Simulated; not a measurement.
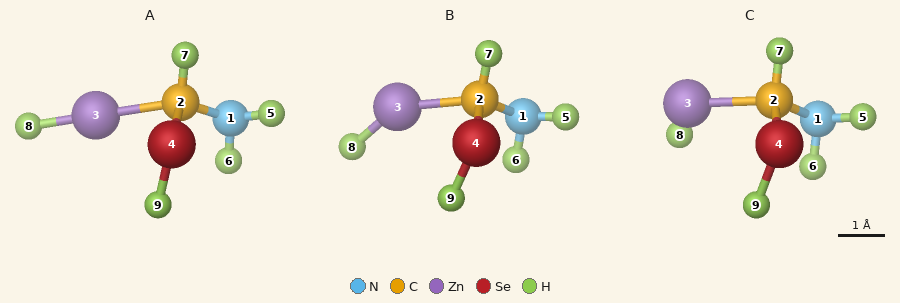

3 geometries from one relaxation of CH5NSeZn, in shuffled order. Style: ball-and-stick. Shown from a free direction.

The run was meant to prepare an end point of a later path (inversion) calculation, from a guessed geometry; whether the relaxed structure still is that end point isn't judged here.

Level of theory: RKS PBE0/def2-SVP. Set-up: no spin polarisation; force threshold 0.015 eV/Å; at most 40 steps.

> Put them in the order of the run, from the start to the converged end.

C, B, A. They are steps 0, 4, 13, at +15.337 eV, +0.414 eV relative to the last. After 13 geometry steps the energy has fallen by 15.337 eV. The largest force component goes from 58 to 0.012 eV/Å. The atom that moves furthest after the best rigid fit is H8 (1.14 Å). Largest moves by element: H 1.14 Å, Zn 0.33 Å, N 0.28 Å, C 0.21 Å, Se 0.20 Å. Among the contacts that change: Zn3–H8 0.809 → 1.542 Å, C2–Se4 1.876 → 2.081 Å, Se4–H9 1.568 → 1.474 Å, N1–H5 1.109 → 1.019 Å. Bond angles that change, for instance: C2–Zn3–H8 112.2° → 177.7°, Se4–C2–H7 111.8° → 97.9°, Zn3–C2–Se4 106.8° → 94.2°.

Run time: the PBE0/def2-SVP relaxation behind this (9 atoms in its input) needed 46 s (wall time) on 2 threads of Intel Xeon Platinum 8488C (Sapphire Rapids), with a peak memory of 0.33 GiB. The host was shared, and the program was a development build.
